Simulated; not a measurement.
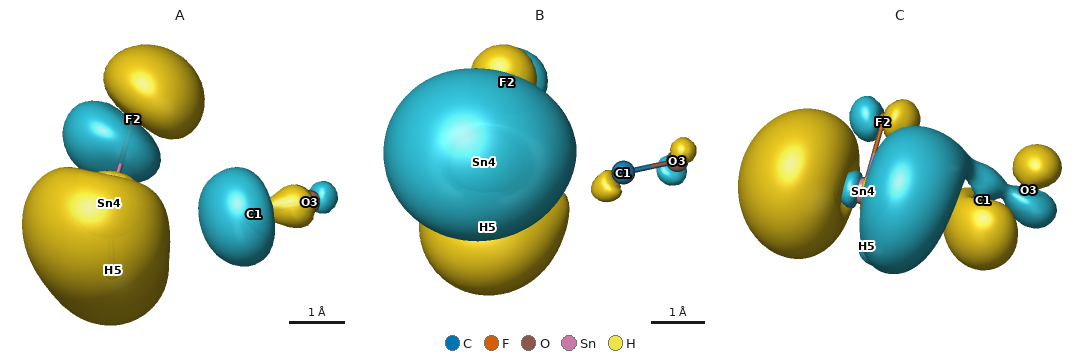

Figure 1: CHFOSn. Three frontier orbitals at ±0.08 Å⁻³ᐟ² (yellow and cyan are the two phases), in no order.

Geometry: B3LYP-D3(BJ)/def2-SVP; core potentials replace the inner electrons of Sn.

The calculation used an electronic-structure code, isolated molecule in a Gaussian basis; Kohn-Sham density functional theory, functional PBE0.

```xyz
5

C    -0.4737   -0.1214   -0.7644
F     1.9124   -1.4998    0.0753
O    -1.1511   -0.6104   -1.5210
Sn    1.6134    0.2928    0.8751
H     2.1054    1.1976   -0.6102
```

Question: Which picture is the HOMO−1, the HOMO and the LUMO?

Answer: A is the HOMO−1 (−9.79 eV). By Hirshfeld shares it lies mainly on F2 (about 50 %), Sn4 (about 30 %) and H5 (about 10 %). B is the HOMO (−6.93 eV). It lies mainly on Sn4 (about 65 %), H5 (about 25 %) and F2 (about 10 %). C is the LUMO (−2.03 eV). It lies mainly on Sn4 (about 75 %) and C1 (about 15 %).

Question: What is the HOMO–LUMO gap?

Answer: 4.90 eV between the orbital energies.

The run behind this (5 atoms in its input) took 6 s of wall time on one thread of Intel Xeon Platinum 8375C (Ice Lake). Launch command: `dft run input.yaml --threads 1 --pin off --max-ram 2610MiB --events-out events.jsonl --progress --plain --runs-dir runs`. The host was shared, and the program was a development build.
